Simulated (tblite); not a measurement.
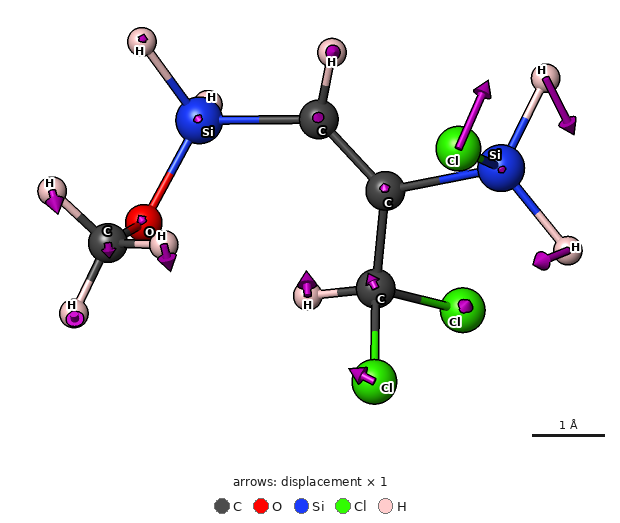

This is a relaxation of C$_{4}$H$_{9}$Cl$_{3}$OSi$_{2}$. The starting structure is drawn; purple arrows show the displacements, at their true length. The two geometries are superimposed by the best rigid fit.

Style: ball-and-stick. Shown face on.

Method: GFN2-xTB geometry optimisation, gas phase (tblite). 

**What did the optimiser do to the structure, and how much energy did it gain?**

After 159 geometry steps the energy has fallen by 9.69 kcal/mol. The atom that moves furthest after the best rigid fit is a Cl atom (1.13 Å). By element the largest moves are Cl 1.13 Å, H 1.00 Å, C 0.26 Å, O 0.14 Å, Si 0.11 Å. Some distances before and after: Cl–Si 3.468 → 3.189 Å, C–Si 1.836 → 1.899 Å, C–C 1.370 → 1.335 Å, Cl–Si 2.050 → 2.015 Å. Among the angles between lasting bonds that change: C–O–Si 119.1° → 130.4°, O–Si–H 109.1° → 98.7°, Si–C–H 110.4° → 116.2°. Among other motions, groups turn about C–Si by about 40°. Cost: 3.9 s on 1 thread of Arm Neoverse N1, with other jobs on the host.
